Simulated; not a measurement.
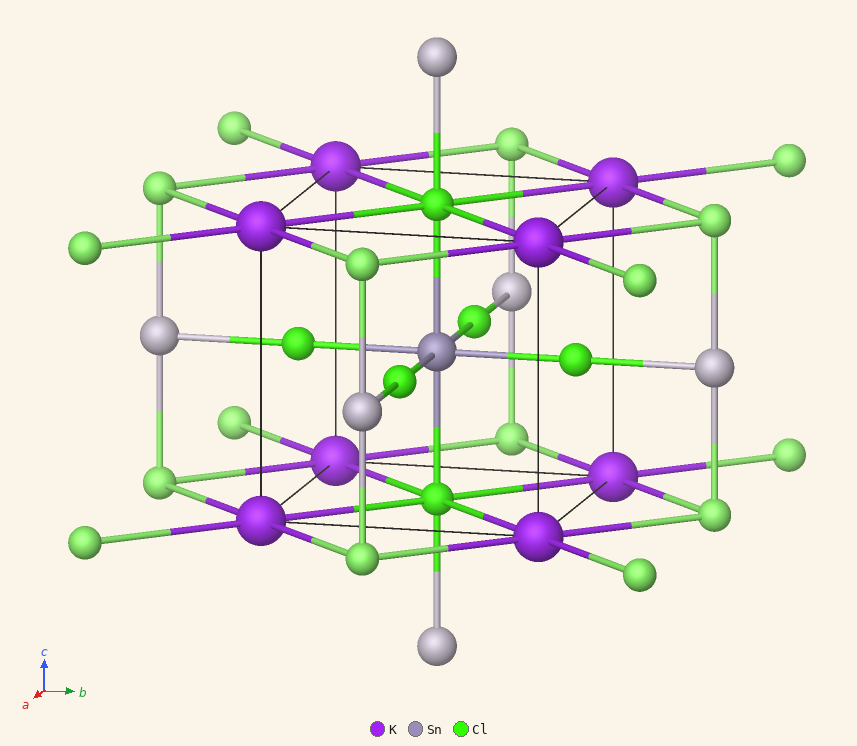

Ball-and-stick drawing of the structure, looking slightly off an axis. The parallelepiped is the conventional unit cell. Periodic images bonded to atoms of the box are shown as well, in fainter colours.

KSnCl3, space group P4/mmm (No. 123), a = 5.540 Å, b = 5.540 Å, c = 5.817 Å, α = 90.00°, β = 90.00°, γ = 90.00°. It goes back to a structure type filled with these elements by a generator (whether the compound takes this form wasn't checked). The cell was then strained or its atoms displaced on purpose. It was the input of a calculation with the program.

This one geometry was computed with an electronic-structure code (DFT, plane waves, PAW) at three levels of theory: HSE06, r2SCAN and PBE. It was relaxed with r2SCAN and then strained.

> How does the band gap change with the level of theory?

PBE: a gap of 0.81 eV, direct; r2SCAN: a gap of 0.98 eV, direct; HSE06: a gap of 1.34 eV, direct.

> Collect the results in a table.

| level | cutoff (eV) | k-mesh of the run's cell | gap (eV) | pressure (GPa) |
| --- | --- | --- | --- | --- |
| HSE06 | 420 | 4×4×4 | 1.34 | -0.6 |
| r2SCAN | 500 | 6×6×6 | 0.98 | -1.1 |
| PBE | 420 | 6×6×6 | 0.81 | -0.4 |

Gaps are taken on the k-mesh, the band path or extra points of each run.

Wall times with 5 atoms in the input: PBE single point, 7.3 s; r2SCAN single point, 18 s; HSE06 single point, 3.5 min. They ran on 2 threads (processor not recorded). Each time covers all that its run computed. The program was a development build.
